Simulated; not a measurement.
**CH4Cl2Ge: molecular dynamics (part 1 of 5)**

CH4Cl2Ge, computed with RKS PBE/def2-SVP.

It belongs to a series of runs on one base structure; here: dynamics from the start. Figures and captions count atoms from 1; the log counts them from 0 in places.

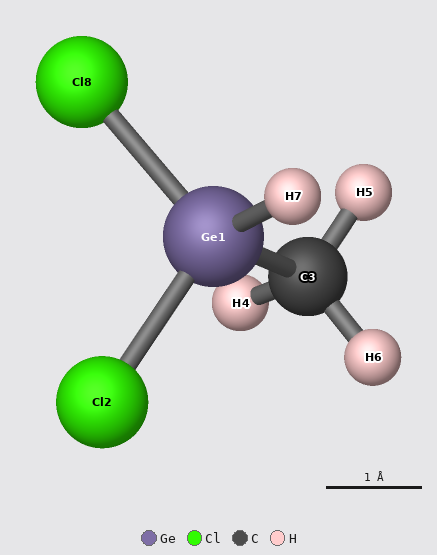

**Figure 1.** The starting structure (ball-and-stick view, seen at a tilt; atoms are numbered from 1 in the order of the input). Sticks mark near contacts.

Input:
```yaml
crystal:
  periodic: [false, false, false]
  atoms:
    - { symbol: Ge, position_ang: [0.01942, 0.040771, -0.009695] }
    - { symbol: Cl, position_ang: [0.017219, -0.246482, 2.149965] }
    - { symbol: C, position_ang: [1.86076, -0.006694, -0.647005] }
    - { symbol: H, position_ang: [2.312793, -0.981586, -0.383377] }
    - { symbol: H, position_ang: [1.874834, 0.120519, -1.747082] }
    - { symbol: H, position_ang: [2.43856, 0.808478, -0.169284] }
    - { symbol: H, position_ang: [-0.781616, 1.332648, -0.302058] }
    - { symbol: Cl, position_ang: [-1.07627, -1.614355, -0.907865] }
basis:
  gaussian: { orbitals: def2-SVP }
hamiltonian:
  xc: pbe
md:
  timestep: 0.5
  n_steps: 150
  ensemble: nve_milne
  temperature: 300.0
  initial_velocities: maxwell_boltzmann
  seed: 12970
  masses: [{ species: H, mass: 2.014 }]
```

Run on 2 threads of AMD EPYC (Zen 5), 32 GiB of memory available, shared host.

Launched with:
```bash
dft run input.yaml --threads 2 --pin off --max-ram 3072MiB --backend cpu --events-out ev --progress --plain --runs-dir out
```

What the program printed:
```
Engine: dft, x86_64-unknown-linux-gnu
Functional definition: PBE
  parameter kappa = 0.804
  parameter beta = 0.06672455060314922
  exchange = pbe_x(kappa = kappa, mu = beta*pi^2/3)
  correlation = pbe_c(beta = beta)
1131 factors; their error is unknown
mean field evaluation 1: about -82625.2472 eV, gradient 5.6e1 eV
mean field evaluation 2: about -82614.1368 eV, gradient 8.0e1 eV
mean field evaluation 4: about -82632.1688 eV, gradient 3.4e0 eV
mean field evaluation 8: about -82632.2034 eV, gradient 2.0e-1 eV
mean field evaluation 16: about -82632.1357 eV, gradient 1.3e-4 eV
mean field -82632.13565794 eV, -3036.6749753561 hartree, gradient 2.4e-5 eV, S^2 0.000000; 0 other end points of the search recorded, 0 dependent functions left out
the calculation of the forces begins
reference -82632.13568988 eV, -3036.6749765297 hartree; 38, 38 occupied and 64, 64 virtual orbitals, 1131 factors
md step     0: t =     0.00 fs  T =   300.0 K  F+E_penalty+E_count = -82632.13565794 eV  E_kin = 0.232668 eV  conserved = -82631.90298994 eV  (26 SCF iters)
these checks for a lower state are left out or cut short: starts, cluster_reference, orbital_swaps, neighbouring_geometries, increment
1131 factors; their error is unknown
mean field -82632.13362495 eV, -3036.6749006449 hartree, gradient 1.5e-5 eV, S^2 0.000000; 0 other end points of the search recorded, 0 dependent functions left out
the calculation of the forces begins
reference -82632.13365690 eV, -3036.6749018193 hartree; 38, 38 occupied and 64, 64 virtual orbitals, 1131 factors
md step     1: t =     0.50 fs  T =   297.4 K  F+E_penalty+E_count = -82632.13362495 eV  E_kin = 0.230651 eV  conserved = -82631.90297393 eV  (28 SCF iters)
[... from here on the SCF iterations and repeated set-up lines of each step are left out, up to the last step ...]
md step     2: t =     1.00 fs  T =   290.0 K  F+E_penalty+E_count = -82632.12790263 eV  E_kin = 0.224912 eV  conserved = -82631.90299014 eV  (28 SCF iters)
md step     3: t =     1.50 fs  T =   278.6 K  F+E_penalty+E_count = -82632.11905026 eV  E_kin = 0.216056 eV  conserved = -82631.90299405 eV  (29 SCF iters)
md step     4: t =     2.00 fs  T =   264.1 K  F+E_penalty+E_count = -82632.10785123 eV  E_kin = 0.204861 eV  conserved = -82631.90299047 eV  (28 SCF iters)
md step     5: t =     2.50 fs  T =   247.8 K  F+E_penalty+E_count = -82632.09520070 eV  E_kin = 0.192211 eV  conserved = -82631.90298989 eV  (29 SCF iters)
md step     6: t =     3.00 fs  T =   230.8 K  F+E_penalty+E_count = -82632.08199967 eV  E_kin = 0.179006 eV  conserved = -82631.90299337 eV  (29 SCF iters)
md step     7: t =     3.50 fs  T =   214.1 K  F+E_penalty+E_count = -82632.06905717 eV  E_kin = 0.166066 eV  conserved = -82631.90299144 eV  (28 SCF iters)
md step     8: t =     4.00 fs  T =   198.6 K  F+E_penalty+E_count = -82632.05702311 eV  E_kin = 0.154032 eV  conserved = -82631.90299113 eV  (29 SCF iters)
md step     9: t =     4.50 fs  T =   184.8 K  F+E_penalty+E_count = -82632.04633701 eV  E_kin = 0.143345 eV  conserved = -82631.90299183 eV  (28 SCF iters)
md step    10: t =     5.00 fs  T =   173.0 K  F+E_penalty+E_count = -82632.03720040 eV  E_kin = 0.134208 eV  conserved = -82631.90299205 eV  (28 SCF iters)
md step    11: t =     5.50 fs  T =   163.2 K  F+E_penalty+E_count = -82632.02958356 eV  E_kin = 0.126591 eV  conserved = -82631.90299222 eV  (28 SCF iters)
md step    12: t =     6.00 fs  T =   155.1 K  F+E_penalty+E_count = -82632.02325046 eV  E_kin = 0.120260 eV  conserved = -82631.90299033 eV  (29 SCF iters)
md step    13: t =     6.50 fs  T =   148.0 K  F+E_penalty+E_count = -82632.01780982 eV  E_kin = 0.114817 eV  conserved = -82631.90299259 eV  (29 SCF iters)
md step    14: t =     7.00 fs  T =   141.6 K  F+E_penalty+E_count = -82632.01279482 eV  E_kin = 0.109802 eV  conserved = -82631.90299287 eV  (28 SCF iters)
md step    15: t =     7.50 fs  T =   135.1 K  F+E_penalty+E_count = -82632.00775409 eV  E_kin = 0.104765 eV  conserved = -82631.90298919 eV  (29 SCF iters)
md step    16: t =     8.00 fs  T =   128.1 K  F+E_penalty+E_count = -82632.00235017 eV  E_kin = 0.099358 eV  conserved = -82631.90299264 eV  (28 SCF iters)
md step    17: t =     8.50 fs  T =   120.5 K  F+E_penalty+E_count = -82631.99645248 eV  E_kin = 0.093459 eV  conserved = -82631.90299310 eV  (28 SCF iters)
md step    18: t =     9.00 fs  T =   112.4 K  F+E_penalty+E_count = -82631.99019504 eV  E_kin = 0.087206 eV  conserved = -82631.90298874 eV  (28 SCF iters)
md step    19: t =     9.50 fs  T =   104.4 K  F+E_penalty+E_count = -82631.98399122 eV  E_kin = 0.080999 eV  conserved = -82631.90299259 eV  (29 SCF iters)
md step    20: t =    10.00 fs  T =    97.3 K  F+E_penalty+E_count = -82631.97848010 eV  E_kin = 0.075487 eV  conserved = -82631.90299316 eV  (28 SCF iters)
md step    21: t =    10.50 fs  T =    92.1 K  F+E_penalty+E_count = -82631.97441489 eV  E_kin = 0.071425 eV  conserved = -82631.90299027 eV  (28 SCF iters)
md step    22: t =    11.00 fs  T =    89.6 K  F+E_penalty+E_count = -82631.97250907 eV  E_kin = 0.069516 eV  conserved = -82631.90299281 eV  (21 SCF iters)
md step    23: t =    11.50 fs  T =    90.6 K  F+E_penalty+E_count = -82631.97326808 eV  E_kin = 0.070275 eV  conserved = -82631.90299309 eV  (21 SCF iters)
md step    24: t =    12.00 fs  T =    95.2 K  F+E_penalty+E_count = -82631.97685923 eV  E_kin = 0.073867 eV  conserved = -82631.90299190 eV  (21 SCF iters)
md step    25: t =    12.50 fs  T =   103.2 K  F+E_penalty+E_count = -82631.98305244 eV  E_kin = 0.080061 eV  conserved = -82631.90299192 eV  (29 SCF iters)
md step    26: t =    13.00 fs  T =   113.8 K  F+E_penalty+E_count = -82631.99123648 eV  E_kin = 0.088245 eV  conserved = -82631.90299179 eV  (28 SCF iters)
md step    27: t =    13.50 fs  T =   125.8 K  F+E_penalty+E_count = -82632.00052050 eV  E_kin = 0.097528 eV  conserved = -82631.90299273 eV  (29 SCF iters)
md step    28: t =    14.00 fs  T =   137.8 K  F+E_penalty+E_count = -82632.00988227 eV  E_kin = 0.106892 eV  conserved = -82631.90299049 eV  (29 SCF iters)
md step    29: t =    14.50 fs  T =   148.7 K  F+E_penalty+E_count = -82632.01832306 eV  E_kin = 0.115333 eV  conserved = -82631.90299037 eV  (28 SCF iters)
md step    30: t =    15.00 fs  T =   157.3 K  F+E_penalty+E_count = -82632.02500875 eV  E_kin = 0.122016 eV  conserved = -82631.90299289 eV  (29 SCF iters)
md step    31: t =    15.50 fs  T =   162.9 K  F+E_penalty+E_count = -82632.02936710 eV  E_kin = 0.126377 eV  conserved = -82631.90298975 eV  (28 SCF iters)
md step    32: t =    16.00 fs  T =   165.2 K  F+E_penalty+E_count = -82632.03113448 eV  E_kin = 0.128145 eV  conserved = -82631.90298984 eV  (28 SCF iters)
md step    33: t =    16.50 fs  T =   164.2 K  F+E_penalty+E_count = -82632.03035918 eV  E_kin = 0.127366 eV  conserved = -82631.90299280 eV  (29 SCF iters)
md step    34: t =    17.00 fs  T =   160.4 K  F+E_penalty+E_count = -82632.02736235 eV  E_kin = 0.124372 eV  conserved = -82631.90299008 eV  (28 SCF iters)
md step    35: t =    17.50 fs  T =   154.3 K  F+E_penalty+E_count = -82632.02267684 eV  E_kin = 0.119686 eV  conserved = -82631.90299039 eV  (28 SCF iters)
md step    36: t =    18.00 fs  T =   147.0 K  F+E_penalty+E_count = -82632.01696625 eV  E_kin = 0.113974 eV  conserved = -82631.90299218 eV  (28 SCF iters)
md step    37: t =    18.50 fs  T =   139.2 K  F+E_penalty+E_count = -82632.01093622 eV  E_kin = 0.107945 eV  conserved = -82631.90299092 eV  (29 SCF iters)
md step    38: t =    19.00 fs  T =   131.9 K  F+E_penalty+E_count = -82632.00525364 eV  E_kin = 0.102262 eV  conserved = -82631.90299136 eV  (28 SCF iters)
md step    39: t =    19.50 fs  T =   125.7 K  F+E_penalty+E_count = -82632.00046889 eV  E_kin = 0.097478 eV  conserved = -82631.90299121 eV  (27 SCF iters)
md step    40: t =    20.00 fs  T =   121.2 K  F+E_penalty+E_count = -82631.99695597 eV  E_kin = 0.093964 eV  conserved = -82631.90299202 eV  (28 SCF iters)
md step    41: t =    20.50 fs  T =   118.5 K  F+E_penalty+E_count = -82631.99487828 eV  E_kin = 0.091886 eV  conserved = -82631.90299223 eV  (28 SCF iters)
md step    42: t =    21.00 fs  T =   117.6 K  F+E_penalty+E_count = -82631.99417437 eV  E_kin = 0.091184 eV  conserved = -82631.90299011 eV  (28 SCF iters)
md step    43: t =    21.50 fs  T =   118.1 K  F+E_penalty+E_count = -82631.99457615 eV  E_kin = 0.091583 eV  conserved = -82631.90299347 eV  (28 SCF iters)
md step    44: t =    22.00 fs  T =   119.5 K  F+E_penalty+E_count = -82631.99565755 eV  E_kin = 0.092664 eV  conserved = -82631.90299326 eV  (28 SCF iters)
md step    45: t =    22.50 fs  T =   121.1 K  F+E_penalty+E_count = -82631.99691057 eV  E_kin = 0.093921 eV  conserved = -82631.90298970 eV  (28 SCF iters)
md step    46: t =    23.00 fs  T =   122.3 K  F+E_penalty+E_count = -82631.99783825 eV  E_kin = 0.094844 eV  conserved = -82631.90299381 eV  (28 SCF iters)
md step    47: t =    23.50 fs  T =   122.6 K  F+E_penalty+E_count = -82631.99805837 eV  E_kin = 0.095065 eV  conserved = -82631.90299342 eV  (29 SCF iters)
md step    48: t =    24.00 fs  T =   121.7 K  F+E_penalty+E_count = -82631.99739217 eV  E_kin = 0.094403 eV  conserved = -82631.90298966 eV  (29 SCF iters)
md step    49: t =    24.50 fs  T =   119.8 K  F+E_penalty+E_count = -82631.99592443 eV  E_kin = 0.092931 eV  conserved = -82631.90299391 eV  (28 SCF iters)
md step    50: t =    25.00 fs  T =   117.4 K  F+E_penalty+E_count = -82631.99401122 eV  E_kin = 0.091018 eV  conserved = -82631.90299359 eV  (28 SCF iters)
md step    51: t =    25.50 fs  T =   115.1 K  F+E_penalty+E_count = -82631.99223063 eV  E_kin = 0.089240 eV  conserved = -82631.90299098 eV  (29 SCF iters)
md step    52: t =    26.00 fs  T =   113.8 K  F+E_penalty+E_count = -82631.99128192 eV  E_kin = 0.088288 eV  conserved = -82631.90299382 eV  (28 SCF iters)
md step    53: t =    26.50 fs  T =   114.6 K  F+E_penalty+E_count = -82631.99184472 eV  E_kin = 0.088851 eV  conserved = -82631.90299392 eV  (29 SCF iters)
md step    54: t =    27.00 fs  T =   117.9 K  F+E_penalty+E_count = -82631.99444272 eV  E_kin = 0.091449 eV  conserved = -82631.90299372 eV  (29 SCF iters)
md step    55: t =    27.50 fs  T =   124.2 K  F+E_penalty+E_count = -82631.99933801 eV  E_kin = 0.096344 eV  conserved = -82631.90299360 eV  (29 SCF iters)
md step    56: t =    28.00 fs  T =   133.4 K  F+E_penalty+E_count = -82632.00647340 eV  E_kin = 0.103480 eV  conserved = -82631.90299362 eV  (29 SCF iters)
md step    57: t =    28.50 fs  T =   145.0 K  F+E_penalty+E_count = -82632.01548277 eV  E_kin = 0.112488 eV  conserved = -82631.90299523 eV  (28 SCF iters)
md step    58: t =    29.00 fs  T =   158.3 K  F+E_penalty+E_count = -82632.02575363 eV  E_kin = 0.122761 eV  conserved = -82631.90299217 eV  (28 SCF iters)
md step    59: t =    29.50 fs  T =   172.2 K  F+E_penalty+E_count = -82632.03651679 eV  E_kin = 0.133524 eV  conserved = -82631.90299245 eV  (26 SCF iters)
md step    60: t =    30.00 fs  T =   185.6 K  F+E_penalty+E_count = -82632.04695594 eV  E_kin = 0.143960 eV  conserved = -82631.90299578 eV  (29 SCF iters)
md step    61: t =    30.50 fs  T =   197.7 K  F+E_penalty+E_count = -82632.05630828 eV  E_kin = 0.153317 eV  conserved = -82631.90299103 eV  (29 SCF iters)
md step    62: t =    31.00 fs  T =   207.5 K  F+E_penalty+E_count = -82632.06394544 eV  E_kin = 0.160954 eV  conserved = -82631.90299165 eV  (29 SCF iters)
md step    63: t =    31.50 fs  T =   214.6 K  F+E_penalty+E_count = -82632.06943398 eV  E_kin = 0.166438 eV  conserved = -82631.90299550 eV  (29 SCF iters)
md step    64: t =    32.00 fs  T =   218.6 K  F+E_penalty+E_count = -82632.07256667 eV  E_kin = 0.169576 eV  conserved = -82631.90299070 eV  (29 SCF iters)
md step    65: t =    32.50 fs  T =   219.7 K  F+E_penalty+E_count = -82632.07336580 eV  E_kin = 0.170374 eV  conserved = -82631.90299138 eV  (28 SCF iters)
md step    66: t =    33.00 fs  T =   218.0 K  F+E_penalty+E_count = -82632.07206122 eV  E_kin = 0.169066 eV  conserved = -82631.90299493 eV  (28 SCF iters)
md step    67: t =    33.50 fs  T =   214.1 K  F+E_penalty+E_count = -82632.06904227 eV  E_kin = 0.166051 eV  conserved = -82631.90299148 eV  (29 SCF iters)
md step    68: t =    34.00 fs  T =   208.6 K  F+E_penalty+E_count = -82632.06479919 eV  E_kin = 0.161807 eV  conserved = -82631.90299180 eV  (29 SCF iters)
md step    69: t =    34.50 fs  T =   202.2 K  F+E_penalty+E_count = -82632.05985001 eV  E_kin = 0.156856 eV  conserved = -82631.90299357 eV  (28 SCF iters)
md step    70: t =    35.00 fs  T =   195.6 K  F+E_penalty+E_count = -82632.05466907 eV  E_kin = 0.151677 eV  conserved = -82631.90299242 eV  (28 SCF iters)
md step    71: t =    35.50 fs  T =   189.1 K  F+E_penalty+E_count = -82632.04963028 eV  E_kin = 0.146638 eV  conserved = -82631.90299223 eV  (28 SCF iters)
md step    72: t =    36.00 fs  T =   183.1 K  F+E_penalty+E_count = -82632.04496178 eV  E_kin = 0.141970 eV  conserved = -82631.90299226 eV  (29 SCF iters)
md step    73: t =    36.50 fs  T =   177.6 K  F+E_penalty+E_count = -82632.04072467 eV  E_kin = 0.137731 eV  conserved = -82631.90299358 eV  (28 SCF iters)
md step    74: t =    37.00 fs  T =   172.6 K  F+E_penalty+E_count = -82632.03682401 eV  E_kin = 0.133831 eV  conserved = -82631.90299272 eV  (29 SCF iters)
md step    75: t =    37.50 fs  T =   167.7 K  F+E_penalty+E_count = -82632.03303719 eV  E_kin = 0.130046 eV  conserved = -82631.90299097 eV  (28 SCF iters)
md step    76: t =    38.00 fs  T =   162.6 K  F+E_penalty+E_count = -82632.02906688 eV  E_kin = 0.126073 eV  conserved = -82631.90299422 eV  (29 SCF iters)
md step    77: t =    38.50 fs  T =   156.8 K  F+E_penalty+E_count = -82632.02461067 eV  E_kin = 0.121618 eV  conserved = -82631.90299296 eV  (29 SCF iters)
md step    78: t =    39.00 fs  T =   150.1 K  F+E_penalty+E_count = -82632.01942838 eV  E_kin = 0.116438 eV  conserved = -82631.90299027 eV  (27 SCF iters)
md step    79: t =    39.50 fs  T =   142.4 K  F+E_penalty+E_count = -82632.01340350 eV  E_kin = 0.110409 eV  conserved = -82631.90299442 eV  (28 SCF iters)
md step    80: t =    40.00 fs  T =   133.6 K  F+E_penalty+E_count = -82632.00658414 eV  E_kin = 0.103591 eV  conserved = -82631.90299322 eV  (28 SCF iters)
md step    81: t =    40.50 fs  T =   124.0 K  F+E_penalty+E_count = -82631.99919637 eV  E_kin = 0.096206 eV  conserved = -82631.90299077 eV  (28 SCF iters)
md step    82: t =    41.00 fs  T =   114.3 K  F+E_penalty+E_count = -82631.99163057 eV  E_kin = 0.088636 eV  conserved = -82631.90299429 eV  (28 SCF iters)
md step    83: t =    41.50 fs  T =   105.0 K  F+E_penalty+E_count = -82631.98439970 eV  E_kin = 0.081406 eV  conserved = -82631.90299346 eV  (28 SCF iters)
md step    84: t =    42.00 fs  T =    96.8 K  F+E_penalty+E_count = -82631.97808476 eV  E_kin = 0.075093 eV  conserved = -82631.90299208 eV  (28 SCF iters)
md step    85: t =    42.50 fs  T =    90.6 K  F+E_penalty+E_count = -82631.97326973 eV  E_kin = 0.070276 eV  conserved = -82631.90299361 eV  (28 SCF iters)
md step    86: t =    43.00 fs  T =    87.0 K  F+E_penalty+E_count = -82631.97046831 eV  E_kin = 0.067475 eV  conserved = -82631.90299364 eV  (28 SCF iters)
md step    87: t =    43.50 fs  T =    86.5 K  F+E_penalty+E_count = -82631.97005780 eV  E_kin = 0.067064 eV  conserved = -82631.90299374 eV  (28 SCF iters)
md step    88: t =    44.00 fs  T =    89.3 K  F+E_penalty+E_count = -82631.97221568 eV  E_kin = 0.069223 eV  conserved = -82631.90299272 eV  (28 SCF iters)
md step    89: t =    44.50 fs  T =    95.3 K  F+E_penalty+E_count = -82631.97686608 eV  E_kin = 0.073873 eV  conserved = -82631.90299351 eV  (28 SCF iters)
md step    90: t =    45.00 fs  T =   104.0 K  F+E_penalty+E_count = -82631.98366102 eV  E_kin = 0.080666 eV  conserved = -82631.90299479 eV  (28 SCF iters)
md step    91: t =    45.50 fs  T =   114.8 K  F+E_penalty+E_count = -82631.99199826 eV  E_kin = 0.089007 eV  conserved = -82631.90299161 eV  (28 SCF iters)
md step    92: t =    46.00 fs  T =   126.5 K  F+E_penalty+E_count = -82632.00108286 eV  E_kin = 0.098090 eV  conserved = -82631.90299283 eV  (28 SCF iters)
md step    93: t =    46.50 fs  T =   138.0 K  F+E_penalty+E_count = -82632.01003415 eV  E_kin = 0.107039 eV  conserved = -82631.90299467 eV  (28 SCF iters)
md step    94: t =    47.00 fs  T =   148.3 K  F+E_penalty+E_count = -82632.01801084 eV  E_kin = 0.115020 eV  conserved = -82631.90299067 eV  (29 SCF iters)
md step    95: t =    47.50 fs  T =   156.5 K  F+E_penalty+E_count = -82632.02433359 eV  E_kin = 0.121341 eV  conserved = -82631.90299210 eV  (28 SCF iters)
md step    96: t =    48.00 fs  T =   161.9 K  F+E_penalty+E_count = -82632.02857865 eV  E_kin = 0.125585 eV  conserved = -82631.90299388 eV  (28 SCF iters)
md step    97: t =    48.50 fs  T =   164.6 K  F+E_penalty+E_count = -82632.03062331 eV  E_kin = 0.127632 eV  conserved = -82631.90299082 eV  (29 SCF iters)
md step    98: t =    49.00 fs  T =   164.6 K  F+E_penalty+E_count = -82632.03064186 eV  E_kin = 0.127650 eV  conserved = -82631.90299208 eV  (27 SCF iters)
md step    99: t =    49.50 fs  T =   162.5 K  F+E_penalty+E_count = -82632.02905165 eV  E_kin = 0.126059 eV  conserved = -82631.90299308 eV  (29 SCF iters)
md step   100: t =    50.00 fs  T =   159.2 K  F+E_penalty+E_count = -82632.02642569 eV  E_kin = 0.123434 eV  conserved = -82631.90299196 eV  (29 SCF iters)
md step   101: t =    50.50 fs  T =   155.2 K  F+E_penalty+E_count = -82632.02339461 eV  E_kin = 0.120402 eV  conserved = -82631.90299248 eV  (29 SCF iters)
md step   102: t =    51.00 fs  T =   151.6 K  F+E_penalty+E_count = -82632.02054357 eV  E_kin = 0.117551 eV  conserved = -82631.90299228 eV  (28 SCF iters)
```

Timing: the PBE/def2-SVP dynamics run behind this (8 atoms in its input) took 86 s of wall time on 2 threads of AMD EPYC 9R45 (Zen 5). The machine was shared, so the time is rough. The program was a development build.
